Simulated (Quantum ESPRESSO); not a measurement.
# Band gap under strain: 2H-TiI₂ monolayer

Runs of 2H-TiI₂ monolayer, by PBE in Quantum ESPRESSO; each point is a run of its own. Spin–orbit coupling is left out.

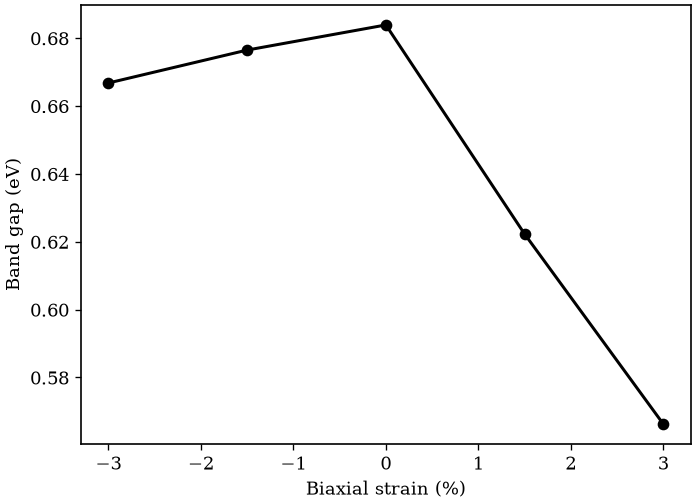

The gap is 0.68 eV in the starting cell, from which the strain counts, 0.67 eV at −3 % and 0.57 eV at +3 %. It is widest at 0 %. The gaps are taken between the mesh's k-points, so a finer mesh can make them a little smaller.

| Biaxial strain (%) | Band gap (eV) |
| --- | --- |
| −3 | 0.667 |
| −1.5 | 0.676 |
| 0 | 0.684 |
| 1.5 | 0.622 |
| 3 | 0.566 |

Values given without a source come from calculations.

Run time: 4 min on 4 MPI ranks of Arm Neoverse V2, shared host (Quantum ESPRESSO, whole script of 5 runs, PBE, TiI2, k-mesh 12×12×1, cutoff 40 Ry).

[This study's Quantum ESPRESSO runs used version 7.5.]
